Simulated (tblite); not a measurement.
## Frequency calculation, with input and output: CH4N2Si

System: CH4N2Si, SMILES C1=N[SiH2]N1.
Method: GFN1-xTB, R-SCC (tblite 0.8.0).

The geometry was optimised with GFN1-xTB.

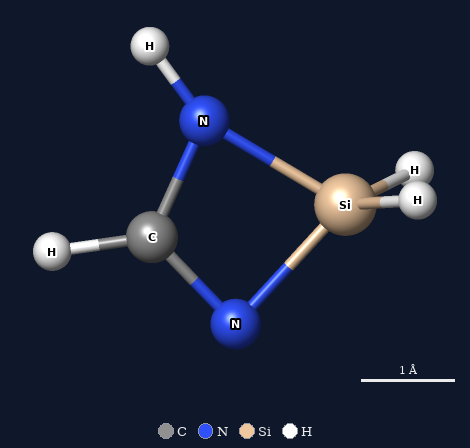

Figure 1. The structure as given in the input (ball-and-stick view, seen at a tilt).

Input (job.py):
```python
import json
import numpy as np
from tblite.interface import Calculator
from tblite.interface import symbols_to_numbers
from ase.data import atomic_masses

symbols = list(map(str, np.loadtxt("geom.xyz", skiprows=2, usecols=0, dtype=str, ndmin=1)))
numbers = np.array(symbols_to_numbers(symbols))
positions = np.loadtxt("geom.xyz", skiprows=2, usecols=(1, 2, 3), ndmin=2) / 0.529177210903

calculator = Calculator("GFN1-xTB", numbers, positions, charge=0, uhf=0)
calculator.set("verbosity", 0)
calculator.set("accuracy", 0.01)
wfn = calculator.singlepoint()
h = 0.005  # bohr
n = positions.size
H, D = np.zeros((n, n)), np.zeros((n, 3))
for a in range(n):
    g, d = [], []
    for sign in (1, -1):
        x = positions.ravel().copy()
        x[a] += sign * h
        calculator.update(x.reshape(-1, 3))
        y = calculator.singlepoint()
        g.append(y.get('gradient').ravel())
        d.append(y.get('dipole'))
    H[a], D[a] = (g[0] - g[1]) / (2 * h), (d[0] - d[1]) / (2 * h)
mass = np.repeat(atomic_masses[numbers], 3)
H = (H + H.T) / 2 / np.sqrt(np.outer(mass, mass))
# project out translations and rotations
com = positions - atomic_masses[numbers] @ positions / atomic_masses[numbers].sum()
T = [np.tile(v, len(numbers)) for v in np.eye(3)] + [np.cross(com, v).ravel() for v in np.eye(3)]
U, sv, _ = np.linalg.svd((np.array(T) * np.sqrt(mass)).T)
Q = U[:, (sv > 1e-3 * sv.max()).sum():]
w, V = np.linalg.eigh(Q.T @ H @ Q)
freq = np.sign(w) * np.sqrt(np.abs(w)) * 5140.487
inten = (((Q @ V).T / np.sqrt(mass)) @ D) ** 2
inten = inten.sum(axis=1) * 974.88
print(f"E = {wfn.get('energy'):.8f} Eh, max gradient {np.abs(wfn.get('gradient')).max():.2e} Eh/bohr")
print("mode   frequency/cm^-1   IR/(km/mol)")
for i, (v, s) in enumerate(zip(freq, inten), 1):
    print(f"{i:4d} {v:14.2f} {s:14.3f}")
zpe = freq[freq > 0].sum() / 2 / 219474.63
print(f"imaginary modes: {(freq < -10).sum()}, zero-point energy {zpe:.6f} Eh = {zpe * 2625.4996:.4f} kJ/mol")
out = {k: np.asarray(wfn.get(k)).tolist() for k in ("energy", "gradient", "charges", "dipole", "orbital-energies", "orbital-occupations")}
out.update(symbols=symbols, positions=(positions * 0.529177210903).tolist(), frequencies=freq.tolist(), intensities=inten.tolist(), zpe=zpe)
json.dump(out, open("results.json", "w"))
```

File geom.xyz:
```
8
start geometry
C      0.187217    -0.669013    -0.880962
N      1.263142    -0.629887    -0.133296
Si     0.351626     0.455773     0.907205
N     -0.839075     0.113087    -0.366758
H      0.078810    -1.237019    -1.801543
H     -0.064668    -0.040977     2.192183
H      0.741263     1.840968     0.932238
H     -1.718325     0.167068    -0.849077
```

Machine: 1 thread of Intel Xeon @ 2.70GHz, 189 GiB of memory available, shared host.

Run as:
```bash
python job.py
```

Output:
```
E = -12.51565283 Eh, max gradient 2.20e-05 Eh/bohr
mode   frequency/cm^-1   IR/(km/mol)
   1         249.81         31.506
   2         489.41        156.832
   3         508.95         78.778
   4         550.67         53.570
   5         578.47         70.072
   6         580.70        142.413
   7         698.70         40.675
   8         850.67        105.768
   9         861.92        221.859
  10         865.37          0.303
  11        1054.94         90.720
  12        1165.68        350.678
  13        1237.60        107.068
  14        1441.75        262.574
  15        2270.23        319.409
  16        2275.93         95.485
  17        3046.34         42.549
  18        3534.03          9.375
imaginary modes: 0, zero-point energy 0.050715 Eh = 133.1514 kJ/mol
```

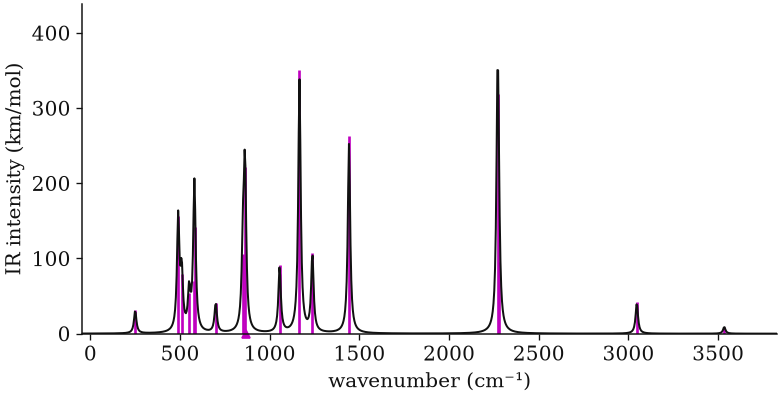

Figure 2. Harmonic infrared spectrum, unscaled: sticks (degenerate modes added up, dark ones marked on the axis) with a Lorentzian envelope of 16 cm⁻¹ full width, scaled to the tallest stick. 18 modes from 250 to 3534 cm⁻¹, none imaginary. The strongest line is at 1166 cm⁻¹ (351 km/mol).

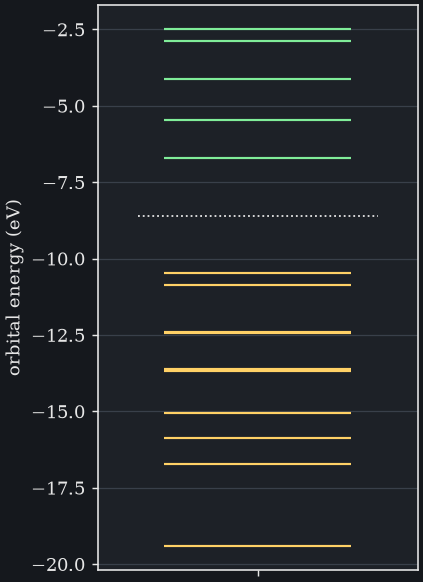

Figure 3. Orbital energies near the frontier; the dotted line parts filled from empty levels, and levels within 0.02 eV of each other stand side by side. Highest filled −10.49 eV, lowest empty −6.71 eV, 3.78 eV apart.

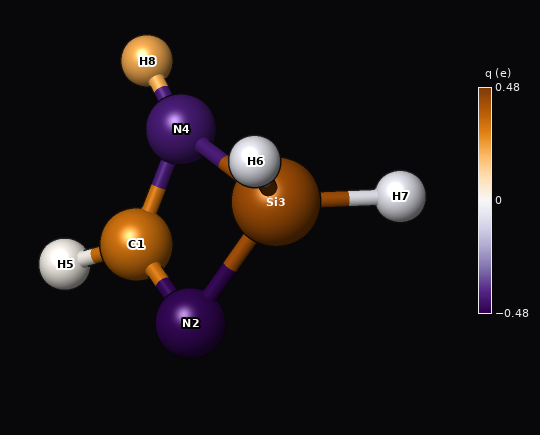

Figure 4. Mulliken charges, as the colour of each atom (ball-and-stick view, seen at a tilt; atoms are numbered from 1 in the order of the input). By element: C +0.32, N −0.46 to −0.41, Si +0.41 and H −0.05 to +0.21 e.

Key numbers:

| quantity | value |
| --- | --- |
| outcome | converged |
| total energy | −12.515653 hartree |
| basis functions | 29 |
| largest force | 0.001 eV/Å |
| HOMO | −10.49 eV |
| LUMO | −6.71 eV |
| zero-point energy | 0.050715 hartree |
| dipole moment | 3.73 D |
| wavenumbers, lowest and highest | 250 and 3534 cm⁻¹ |
| peak memory | 0.067 GiB |

The tblite run behind this (8 atoms in its input) needed 0.41 s of wall time on one thread of Intel Xeon at 2.7 GHz. The machine was shared with other jobs.
